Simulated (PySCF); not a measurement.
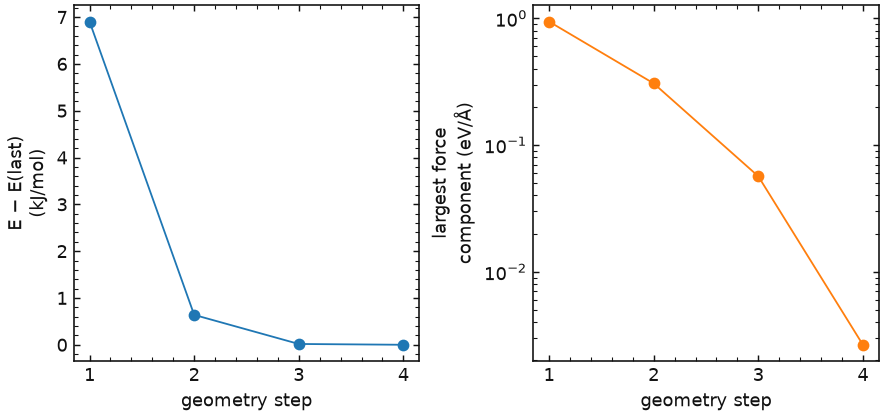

History of a geometry optimisation. The start has point group D∞h, which is kept. A held symmetry can leave a saddle point.

System: MoCl2 molecule, multiplicity 5.
Method: UKS-based PBE, Mo def2-SVP with ECP28, Cl def2-SVP; non-relativistic Hamiltonian with scalar-relativistic core potentials; density fitting (PySCF 2.14.0).

How did it end, and what did it gain?

Answer. The optimisation met its thresholds at geometry 4, counting the start as the first. The energy fell by about 6.9 kJ/mol from the first step to the last. The largest force component goes from about 0.94 eV/Å at the start to 2.7 × 10⁻³ eV/Å at the end.

Run time: the PySCF run behind this (3 atoms in its input) needed 18 s (wall time) on 4 threads (processor not recorded).
